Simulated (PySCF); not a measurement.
# BBrO: NMR shieldings, spin-spin couplings, relativistic core levels

Wanted: NMR shieldings, spin-spin couplings, relativistic core levels for BBrO (`O=BBr`).

Computed with PySCF 2.14.0 and routines of our own; the level stands in each step. Atoms count from 0.

### 1 The starting structure

3 atoms, charge 0, multiplicity 1; geometry from: GFN2-xTB.

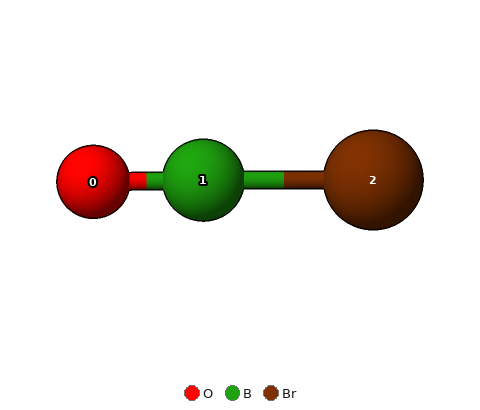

The starting geometry (oxygen red, boron green, bromine brown).

### 2 Geometry optimisation at PBE0-D3(BJ)/def2-SVP

Job settings and geometry (Å):

```
{"job": {"xc": "PBE0", "basis": "def2-SVP", "d3": "d3bj", "grid": 1, "maxiter": 30, "shake": 0.01, "kind": "geom"}, "charge": 0, "multiplicity": 1}
O     -1.348530     0.281750    -0.002210
B     -0.203750     0.100530    -0.006660
Br     1.558290    -0.205330    -0.010310
```

Run with:

```sh
OMP_NUM_THREADS=1 python heavy_run.py task.json out
```

This one command runs all jobs of the session in turn.

The program printed:

```text
step   0  E = -2673.49991033  max force = 0.094782
step   1  E = -2673.50509845  max force = 0.004230
step   2  E = -2673.50511757  max force = 0.001050
step   3  E = -2673.50512006  max force = 0.000232
optimisation converged
```

It took 3.1 s on 1 thread of Arm Neoverse V2, shared host; peak memory 0.28 GiB.

Step by step:

| step | energy from step 0 (eV) | largest force component (eV/Å) |
| --- | --- | --- |
| 0 | 0.0000 | 4.8739 |
| 1 | -0.1412 | 0.2175 |
| 2 | -0.1417 | 0.0540 |
| 3 | -0.1418 | 0.0119 |

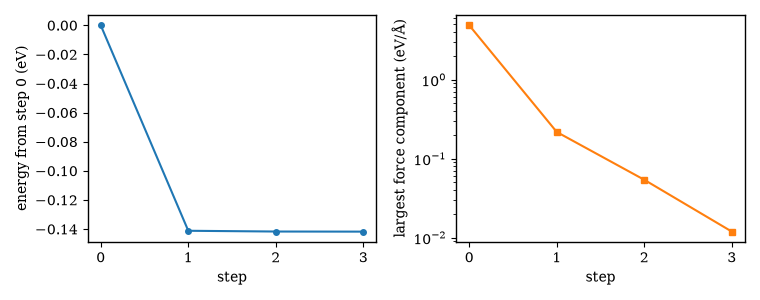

Energy and force, step by step.

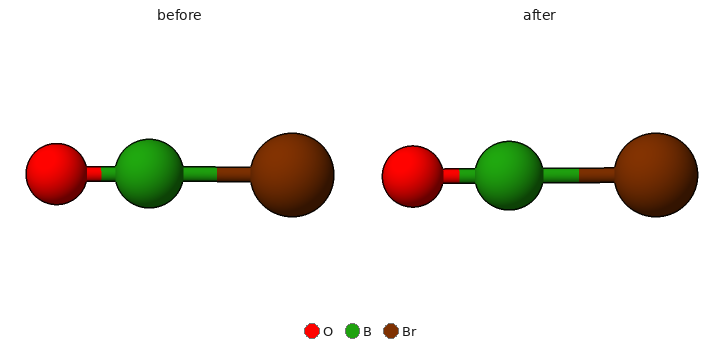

The geometry before (left) and after (right).

Distances of close pairs at the start and the end, largest changes first:

```
  bond  before (Å)  after (Å)  change (Å)
B1–Br2       1.788      1.837      +0.049
 O0–B1       1.159      1.204      +0.045
```

The next job starts from the end point, and lists it.

| at the end point | value |
| --- | --- |
| point group (found at 0.08 Å tolerance) | Cinfv |
| rotational constants (GHz, main isotopes) | 3.601, 3.601 |
| dipole moment (D) | 2.68 |

### 3 NMR shieldings: PBE0/pcJ-2 Br:dyall-v3z (triple-zeta basis), spin–orbit

Job settings and geometry (Å):

```
{"job": {"kind": "hnmr", "xc": "PBE0", "basis": {"default": "pcJ-2", "Br": "dyall-v3z"}, "rel": "so"}, "charge": 0, "multiplicity": 1}
O     -1.413362     0.297703    -0.034740
B     -0.223180     0.112945    -0.043990
Br     1.591186    -0.176187    -0.057079
```

Level: PBE0/pcJ-2 Br:dyall-v3z GIAO NMR shielding, X2C with spin-orbit coupling, screened-nuclear two-electron part, Gaussian nuclei, gas phase.

The program printed:

```text
spin-free SCF
coarse grid: 17696 points
cycle   1  E = -2706.0410368629  dE =  3.705e-01  |g| = 8.907e-01  |ddm| = 1.458e+00
cycle   2  E = -2705.0547574840  dE =  9.863e-01  |g| = 2.296e+00  |ddm| = 1.379e+00
cycle   3  E = -2706.1915092542  dE = -1.137e+00  |g| = 7.632e-02  |ddm| = 1.121e+00
cycle   4  E = -2706.1930404368  dE = -1.531e-03  |g| = 3.167e-02  |ddm| = 7.129e-02
cycle   5  E = -2706.1932495830  dE = -2.091e-04  |g| = 1.086e-02  |ddm| = 2.212e-02
cycle   6  E = -2706.1932761598  dE = -2.658e-05  |g| = 2.834e-03  |ddm| = 7.766e-03
cycle   7  E = -2706.1932778994  dE = -1.740e-06  |g| = 1.557e-03  |ddm| = 2.506e-03
final grid: 35496 points
cycle   8  E = -2706.1932216558  dE = -4.321e-07  |g| = 4.877e-03  |ddm| = 1.458e-03
cycle   9  E = -2706.1932208330  dE =  8.228e-07  |g| = 3.154e-03  |ddm| = 1.958e-03
cycle  10  E = -2706.1932210113  dE = -1.782e-07  |g| = 2.566e-03  |ddm| = 2.107e-03
cycle  11  E = -2706.1932219970  dE = -9.858e-07  |g| = 8.331e-04  |ddm| = 1.131e-03
cycle  12  E = -2706.1932220997  dE = -1.027e-07  |g| = 2.342e-05  |ddm| = 2.992e-04
cycle  13  E = -2706.1932220999  dE = -1.319e-10  |g| = 2.390e-06  |ddm| = 1.496e-05
converged SCF energy = -2706.1932220999
two-component SCF
cycle   1  E = -2706.1254723823  dE = -2.706e+03  |FDS-SDF| = 2.628e+01
cycle   2  E = -2706.2725980977  dE = -1.471e-01  |FDS-SDF| = 9.672e-02
cycle   3  E = -2706.2727118755  dE = -1.138e-04  |FDS-SDF| = 3.713e-03
cycle   4  E = -2706.2727164369  dE = -4.561e-06  |FDS-SDF| = 1.810e-03
cycle   5  E = -2706.2727168549  dE = -4.180e-07  |FDS-SDF| = 7.132e-04
cycle   6  E = -2706.2727169982  dE = -1.433e-07  |FDS-SDF| = 2.332e-04
cycle   7  E = -2706.2727170079  dE = -9.725e-09  |FDS-SDF| = 1.377e-04
cycle   8  E = -2706.2727170119  dE = -3.974e-09  |FDS-SDF| = 2.321e-05
converged, E = -2706.2727170119

Field gradients (au) and densities at the nuclei (bohr^-3)
atom        Vxx        Vyy        Vzz        centre      nuclear mean
  0 O      0.2144     0.2145    -0.4289        313.485        313.470
  1 B      0.1386     0.1387    -0.2773         71.361         71.359
  2 Br    -2.9448    -2.9450     5.8898      44133.921      43494.404
without picture change
  2 Br                           6.0989                     78478.730

Core orbital energies (eV)
atom   shell        mean    spread
  2 Br 1s       -13366.385   0.000
  2 Br 2s        -1755.671   0.000
  2 Br 3s         -248.668   0.000
  2 Br 4s          -23.909   0.000
  2 Br 2p1/2     -1579.331   0.000
  2 Br 2p3/2     -1531.920   0.047
  2 Br 3p1/2      -186.962   0.000
  2 Br 3p3/2      -180.015   0.155
  2 Br 3d3/2       -73.034   0.181
  2 Br 3d5/2       -71.949   0.241

Shielding tensors (ppm)
atom      isotropic    diamagn.    paramagn.     s11        s22        s33       span
  0 O        65.69      390.36     -324.67    -109.56    -109.56     416.20     525.76
  1 B        91.36      203.78     -112.42      23.06      23.06     227.95     204.89
  2 Br     3059.70     2983.07       76.63    2881.05    2881.06    3416.99     535.95
```

Run time: 44 s. Hardware: 1 thread of Arm Neoverse V2, shared host; peak memory 1 GiB.

From this job:

```csv
quantity,value
energy from spin-orbit coupling,-0.0795 Eh
```

### 4 Spin-spin couplings: PBE0/pcJ-2 Br:dyall-v3z (triple-zeta basis), spin–orbit

Job settings and geometry (Å):

```
{"job": {"kind": "hj", "xc": "PBE0", "basis": {"default": "pcJ-2", "Br": "dyall-v3z"}, "rel": "so", "atoms": [2]}, "charge": 0, "multiplicity": 1}
O     -1.413362     0.297703    -0.034740
B     -0.223180     0.112945    -0.043990
Br     1.591186    -0.176187    -0.057079
```

Level: PBE0/pcJ-2 Br:dyall-v3z indirect spin-spin coupling, X2C with spin-orbit coupling, screened-nuclear two-electron part, Gaussian nuclei, gas phase.

The program printed:

```text
spin-free SCF
coarse grid: 17696 points
cycle   1  E = -2706.0410368629  dE =  3.705e-01  |g| = 8.907e-01  |ddm| = 1.458e+00
cycle   2  E = -2705.0547574840  dE =  9.863e-01  |g| = 2.296e+00  |ddm| = 1.379e+00
cycle   3  E = -2706.1915092542  dE = -1.137e+00  |g| = 7.632e-02  |ddm| = 1.121e+00
cycle   4  E = -2706.1930404368  dE = -1.531e-03  |g| = 3.167e-02  |ddm| = 7.129e-02
cycle   5  E = -2706.1932495830  dE = -2.091e-04  |g| = 1.086e-02  |ddm| = 2.212e-02
cycle   6  E = -2706.1932761598  dE = -2.658e-05  |g| = 2.834e-03  |ddm| = 7.766e-03
cycle   7  E = -2706.1932778994  dE = -1.740e-06  |g| = 1.557e-03  |ddm| = 2.506e-03
final grid: 35496 points
cycle   8  E = -2706.1932216558  dE = -4.321e-07  |g| = 4.877e-03  |ddm| = 1.458e-03
cycle   9  E = -2706.1932208330  dE =  8.228e-07  |g| = 3.154e-03  |ddm| = 1.958e-03
cycle  10  E = -2706.1932210113  dE = -1.782e-07  |g| = 2.566e-03  |ddm| = 2.107e-03
cycle  11  E = -2706.1932219970  dE = -9.858e-07  |g| = 8.331e-04  |ddm| = 1.131e-03
cycle  12  E = -2706.1932220997  dE = -1.027e-07  |g| = 2.342e-05  |ddm| = 2.992e-04
cycle  13  E = -2706.1932220999  dE = -1.319e-10  |g| = 2.390e-06  |ddm| = 1.496e-05
converged SCF energy = -2706.1932220999
two-component SCF
cycle   1  E = -2706.1254723823  dE = -2.706e+03  |FDS-SDF| = 2.628e+01
cycle   2  E = -2706.2725980977  dE = -1.471e-01  |FDS-SDF| = 9.672e-02
cycle   3  E = -2706.2727118755  dE = -1.138e-04  |FDS-SDF| = 3.713e-03
cycle   4  E = -2706.2727164369  dE = -4.561e-06  |FDS-SDF| = 1.810e-03
cycle   5  E = -2706.2727168549  dE = -4.180e-07  |FDS-SDF| = 7.132e-04
cycle   6  E = -2706.2727169982  dE = -1.433e-07  |FDS-SDF| = 2.332e-04
cycle   7  E = -2706.2727170079  dE = -9.725e-09  |FDS-SDF| = 1.377e-04
cycle   8  E = -2706.2727170119  dE = -3.974e-09  |FDS-SDF| = 2.321e-05
converged, E = -2706.2727170119

Indirect spin-spin couplings
  i        j     bonds      J/Hz   K/1e19 T2/J   anisotropy/Hz
  2  79Br   0  17O    2       20.48      -50.00      -113.1
  2  79Br   1  11B    1     -230.41     -237.76       433.2
```

Run time: 36 s. Hardware: 1 thread of Arm Neoverse V2, shared host; peak memory 0.78 GiB.

From this job:

| quantity | value |
| --- | --- |
| energy from spin-orbit coupling | -0.0795 Eh |

### 5 Relativistic core levels: PBE0/pcJ-2 Br:dyall-v3z (triple-zeta basis), spin–orbit

Job settings and geometry (Å):

```
{"job": {"kind": "hxps", "xc": "PBE0", "basis": {"default": "pcJ-2", "Br": "dyall-v3z"}, "rel": "so", "holes": [[2, "3d"]]}, "charge": 0, "multiplicity": 1}
O     -1.413362     0.297703    -0.034740
B     -0.223180     0.112945    -0.043990
Br     1.591186    -0.176187    -0.057079
```

Method: PBE0/pcJ-2 Br:dyall-v3z core ionisation, delta-SCF with one localised hole, X2C with spin-orbit coupling, screened-nuclear two-electron part, Gaussian nuclei, gas phase.

The program printed:

```text
spin-free SCF
coarse grid: 17696 points
cycle   1  E = -2706.0410368629  dE =  3.705e-01  |g| = 8.907e-01  |ddm| = 1.458e+00
cycle   2  E = -2705.0547574840  dE =  9.863e-01  |g| = 2.296e+00  |ddm| = 1.379e+00
cycle   3  E = -2706.1915092542  dE = -1.137e+00  |g| = 7.632e-02  |ddm| = 1.121e+00
cycle   4  E = -2706.1930404368  dE = -1.531e-03  |g| = 3.167e-02  |ddm| = 7.129e-02
cycle   5  E = -2706.1932495830  dE = -2.091e-04  |g| = 1.086e-02  |ddm| = 2.212e-02
cycle   6  E = -2706.1932761598  dE = -2.658e-05  |g| = 2.834e-03  |ddm| = 7.766e-03
cycle   7  E = -2706.1932778994  dE = -1.740e-06  |g| = 1.557e-03  |ddm| = 2.506e-03
final grid: 35496 points
cycle   8  E = -2706.1932216558  dE = -4.321e-07  |g| = 4.877e-03  |ddm| = 1.458e-03
cycle   9  E = -2706.1932208330  dE =  8.228e-07  |g| = 3.154e-03  |ddm| = 1.958e-03
cycle  10  E = -2706.1932210113  dE = -1.782e-07  |g| = 2.566e-03  |ddm| = 2.107e-03
cycle  11  E = -2706.1932219970  dE = -9.858e-07  |g| = 8.331e-04  |ddm| = 1.131e-03
cycle  12  E = -2706.1932220997  dE = -1.027e-07  |g| = 2.342e-05  |ddm| = 2.992e-04
cycle  13  E = -2706.1932220999  dE = -1.319e-10  |g| = 2.390e-06  |ddm| = 1.496e-05
converged SCF energy = -2706.1932220999
two-component SCF
cycle   1  E = -2706.1254723823  dE = -2.706e+03  |FDS-SDF| = 2.628e+01
cycle   2  E = -2706.2725980977  dE = -1.471e-01  |FDS-SDF| = 9.672e-02
cycle   3  E = -2706.2727118755  dE = -1.138e-04  |FDS-SDF| = 3.713e-03
cycle   4  E = -2706.2727164369  dE = -4.561e-06  |FDS-SDF| = 1.810e-03
cycle   5  E = -2706.2727168549  dE = -4.180e-07  |FDS-SDF| = 7.132e-04
cycle   6  E = -2706.2727169982  dE = -1.433e-07  |FDS-SDF| = 2.332e-04
cycle   7  E = -2706.2727170079  dE = -9.725e-09  |FDS-SDF| = 1.377e-04
cycle   8  E = -2706.2727170119  dE = -3.974e-09  |FDS-SDF| = 2.321e-05
converged, E = -2706.2727170119

Field gradients (au) and densities at the nuclei (bohr^-3)
atom        Vxx        Vyy        Vzz        centre      nuclear mean
  0 O      0.2144     0.2145    -0.4289        313.485        313.470
  1 B      0.1386     0.1387    -0.2773         71.361         71.359
  2 Br    -2.9448    -2.9450     5.8898      44133.921      43494.404
without picture change
  2 Br                           6.0989                     78478.730

Core orbital energies (eV)
atom   shell        mean    spread
  2 Br 1s       -13366.385   0.000
  2 Br 2s        -1755.671   0.000
  2 Br 3s         -248.668   0.000
  2 Br 4s          -23.909   0.000
  2 Br 2p1/2     -1579.331   0.000
  2 Br 2p3/2     -1531.920   0.047
  2 Br 3p1/2      -186.962   0.000
  2 Br 3p3/2      -180.015   0.155
  2 Br 3d3/2       -73.034   0.181
  2 Br 3d5/2       -71.949   0.241

hole in 3d5/2 of atom 2
cycle   1  E = -2703.0549024971  dE = -2.703e+03  |FDS-SDF| = 2.199e+00
cycle   2  E = -2703.1465562493  dE = -9.165e-02  |FDS-SDF| = 2.205e+00
cycle   3  E = -2703.3888586413  dE = -2.423e-01  |FDS-SDF| = 3.490e-01
cycle   4  E = -2703.3965345572  dE = -7.676e-03  |FDS-SDF| = 2.509e-01
cycle   5  E = -2703.4081657973  dE = -1.163e-02  |FDS-SDF| = 1.844e-02
cycle   6  E = -2703.4082328923  dE = -6.710e-05  |FDS-SDF| = 3.979e-03
cycle   7  E = -2703.4082363680  dE = -3.476e-06  |FDS-SDF| = 8.875e-04
cycle   8  E = -2703.4082365724  dE = -2.044e-07  |FDS-SDF| = 1.252e-04
cycle   9  E = -2703.4082365844  dE = -1.201e-08  |FDS-SDF| = 5.039e-05
converged, E = -2703.4082365844

Core binding energies (eV)
atom   line    delta-SCF   -orbital   splitting
  2 Br 3d5/2      77.889      71.95     1.086
```

It took 26 s on 1 thread of Arm Neoverse V2, shared host; peak memory 0.86 GiB.

In short:

```
                       quantity       value
energy from spin-orbit coupling  -0.0795 Eh
```

### 6 Summary of results

| quantity | value |
| --- | --- |
| point group | Cinfv |
| rotational constants (main isotopes) | 3.60, 3.60 GHz |
| energy from spin-orbit coupling (step 3, PBE0/pcJ-2 Br:dyall-v3z (triple-zeta basis), spin–orbit) | -0.0795 Eh |
| shieldings (step 3, PBE0/pcJ-2 Br:dyall-v3z (triple-zeta basis), spin–orbit) | O0 65.7, B1 91.4, Br2 3059.7 ppm |
| energy from spin-orbit coupling (step 4, PBE0/pcJ-2 Br:dyall-v3z (triple-zeta basis), spin–orbit) | -0.0795 Eh |
| largest reduced coupling (step 4, PBE0/pcJ-2 Br:dyall-v3z (triple-zeta basis), spin–orbit) | Br2–B1: J = -230.4 Hz, K = -238·10¹⁹ T²/J |
| Br2 3d5/2 binding energy (step 5, PBE0/pcJ-2 Br:dyall-v3z (triple-zeta basis), spin–orbit) | 77.9 eV, 3d3/2 79.0 eV |
| energy from spin-orbit coupling (step 5, PBE0/pcJ-2 Br:dyall-v3z (triple-zeta basis), spin–orbit) | -0.0795 Eh |

What this shows: Relaxing lowered the energy by 0.142 eV in 3 steps; the close pair that moved most is B1–Br2, from 1.788 to 1.837 Å. No frequency check was run at this level, so the end point may be a saddle.
